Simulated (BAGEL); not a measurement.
# HF/6-31G(d) (density fitting with qzvpp-jkfit, spherical functions) run of BHBrCl (SMILES ClBBr)

What is the vertical singlet–triplet gap of BHBrCl at HF/6-31G* (density fitting with qzvpp-jkfit, spherical functions)? 

The results are computed with BAGEL 1.2.2.

6 further runs of the same task are left out: 4 that didn't finish, 2 set aside as unsound or not needed.

### 1 Starting point

BHBrCl: 4 atoms, total charge 0, spin state singlet. SMILES: `ClBBr`. The coordinates come from a PBE0-D4/def2-TZVP relaxation.

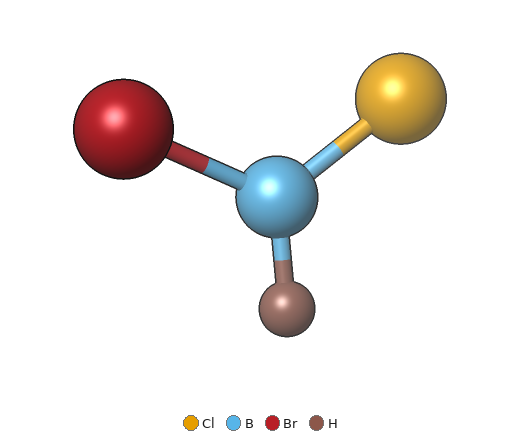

The structure, seen from a chosen angle (chlorine amber, boron blue, bromine red, hydrogen brown).

### 2 A single-point energy at HF/6-31G(d) (density fitting with qzvpp-jkfit, spherical functions)

File hf.json:

```json
{ "bagel": [

{
  "title": "molecule",
  "basis": "6-31gs.json",
  "df_basis": "qzvpp-jkfit",
  "angstrom": true,
  "geometry": [
    { "atom": "Cl", "xyz": [   -1.581100,   -0.566000,    0.167500 ] },
    { "atom": "B", "xyz": [   -0.009700,    0.106300,   -0.098000 ] },
    { "atom": "Br", "xyz": [    1.529300,   -0.664800,    0.696100 ] },
    { "atom": "H", "xyz": [    0.116900,    1.064300,   -0.785900 ] }
  ]
},
{ "title": "hf" },
{ "title": "print", "file": "orbitals.molden", "orbitals": true }

]}
```

The basis set 6-31G* is read from a file made from the Basis Set Exchange's data (not shown).

Launch:

```
BAGEL_NUM_THREADS=1 BAGEL hf.json > hf.out
```

The program printed:

```text
* using 1 threads per process

  ===============================================================
  ===============================================================

  *** Geometry ***

  { "atom" : "Cl", "xyz" : [     -2.987846,     -1.069585,      0.316529 ] },
  { "atom" : "B", "xyz" : [     -0.018330,      0.200878,     -0.185193 ] },
  { "atom" : "Br", "xyz" : [      2.889958,     -1.256290,      1.315438 ] },
  { "atom" : "H", "xyz" : [      0.220909,      2.011236,     -1.485136 ] },

  Number of auxiliary basis functions:      487

  Since a DF basis is specified, we compute 2- and 3-index integrals:
    o Being stored without compression. Storage requirement is 0.017 GB

  Number of basis functions:       66
  Number of electrons      :       58

    * METHOD: MOLECULE                             0.23

  *** RHF ***

  === Nuclear Repulsion ===
   187.2881011374

      * DIIS with orbital gradients will be used.

  === RHF iteration (6-31gs.json) ===
      0      -3056.87690934          0.00813397           0.08
      1      -3056.91087760          0.00369899           0.07
      2      -3056.91646813          0.00115057           0.07
      3      -3056.91724916          0.00016261           0.07
      4      -3056.91727602          0.00005746           0.07
      5      -3056.91728006          0.00001597           0.08
      6      -3056.91728035          0.00000392           0.07
      7      -3056.91728037          0.00000160           0.07
      8      -3056.91728037          0.00000040           0.07
      9      -3056.91728037          0.00000013           0.07
     10      -3056.91728037          0.00000005           0.07
     11      -3056.91728037          0.00000001           0.07
     12      -3056.91728037          0.00000001           0.07
    * SCF iteration converged.

    * Permanent dipole moment:
           (   -0.025109,    -0.264098,     0.191058) a.u.

    * METHOD: HF                                   1.15

    * METHOD: PRINT                                0.01

  ===============================================================
```

It took 1.6 s on 1 thread of Arm Neoverse V2, shared host; peak memory 0.1 GiB.

### 3 The triplet at the same level

File input.json:

```json
{ "bagel" : [

{
  "title" : "molecule",
  "basis" : "6-31gs.json",
  "df_basis" : "qzvpp-jkfit",
  "angstrom" : true,
  "geometry" : [
    { "atom" : "Cl", "xyz" : [   -1.581100,   -0.566000,    0.167500 ] },
    { "atom" : "B", "xyz" : [   -0.009700,    0.106300,   -0.098000 ] },
    { "atom" : "Br", "xyz" : [    1.529300,   -0.664800,    0.696100 ] },
    { "atom" : "H", "xyz" : [    0.116900,    1.064300,   -0.785900 ] }
  ]
},
{
  "title" : "uhf",
  "nopen" : 2
},
{
  "title" : "print",
  "file" : "orbitals.molden",
  "orbitals" : true
}

]}
```

The basis set 6-31G* is read from a file made from the Basis Set Exchange's data (not shown).

Launch:

```
BAGEL_NUM_THREADS=1 BAGEL input.json > input.out
```

The program printed:

```text
* using 1 threads per process

  ===============================================================
  ===============================================================

  *** Geometry ***

  { "atom" : "Cl", "xyz" : [     -2.987846,     -1.069585,      0.316529 ] },
  { "atom" : "B", "xyz" : [     -0.018330,      0.200878,     -0.185193 ] },
  { "atom" : "Br", "xyz" : [      2.889958,     -1.256290,      1.315438 ] },
  { "atom" : "H", "xyz" : [      0.220909,      2.011236,     -1.485136 ] },

  Number of auxiliary basis functions:      487

  Since a DF basis is specified, we compute 2- and 3-index integrals:
    o Being stored without compression. Storage requirement is 0.017 GB

  Number of basis functions:       66
  Number of electrons      :       58

    * METHOD: MOLECULE                             0.22

  *** Open-shell HF ***

  === Nuclear Repulsion ===
   187.2881011374

      * DIIS with orbital gradients will be used.

  === UHF iteration (6-31gs.json) ===
      0      -3056.66679209          0.01313785           0.14
      1      -3056.70234497          0.00408654           0.14
      2      -3056.70835258          0.00187424           0.14
      3      -3056.71094242          0.00128861           0.14
      4      -3056.71327206          0.00119731           0.14
      5      -3056.71496162          0.00116767           0.14
      6      -3056.71742715          0.00108950           0.14
      7      -3056.72129443          0.00081273           0.14
      8      -3056.72314557          0.00073689           0.14
      9      -3056.72400863          0.00043315           0.14
     10      -3056.72401474          0.00061601           0.14
     11      -3056.72464743          0.00025930           0.14
     12      -3056.72471780          0.00006074           0.14
     13      -3056.72472397          0.00005074           0.14
     14      -3056.72472729          0.00001034           0.14
     15      -3056.72472747          0.00000406           0.14
     16      -3056.72472752          0.00000141           0.14
     17      -3056.72472753          0.00000079           0.14
     18      -3056.72472753          0.00000042           0.14
     19      -3056.72472753          0.00000024           0.14
     20      -3056.72472753          0.00000010           0.14
     21      -3056.72472753          0.00000006           0.14
     22      -3056.72472753          0.00000003           0.14
     23      -3056.72472753          0.00000001           0.14
     24      -3056.72472753          0.00000001           0.14
     25      -3056.72472753          0.00000001           0.14
    * SCF iteration converged.

    * S^2 (UHF) is 2.0172

    * Permanent dipole moment:
           (   -1.780655,     0.389560,    -0.548154) a.u.

    * METHOD: UHF                                  3.78

    * METHOD: PRINT                                0.01

  ===============================================================
```

It took 4.2 s on 1 thread of Arm Neoverse V2, shared host; peak memory 0.1 GiB.

### 4 Outcome

Level: HF/6-31G* (density fitting with qzvpp-jkfit, spherical functions).

| quantity | value |
| --- | --- |
| singlet: total energy | -3056.91728 Eh |
| singlet: dipole moment | 0.83 D |
| singlet: HOMO energy | -11.64 eV |
| singlet: LUMO energy | 1.97 eV |
| singlet: HOMO–LUMO gap | 13.61 eV |
| triplet: total energy | -3056.72473 Eh |
| triplet: dipole moment | 4.84 D |
| triplet: ⟨S²⟩ | 2.017 |
| vertical energy of the triplet above the singlet | 5.240 eV |

**Reading.** At this shape the triplet lies 5.24 eV (506 kJ/mol) above the singlet.
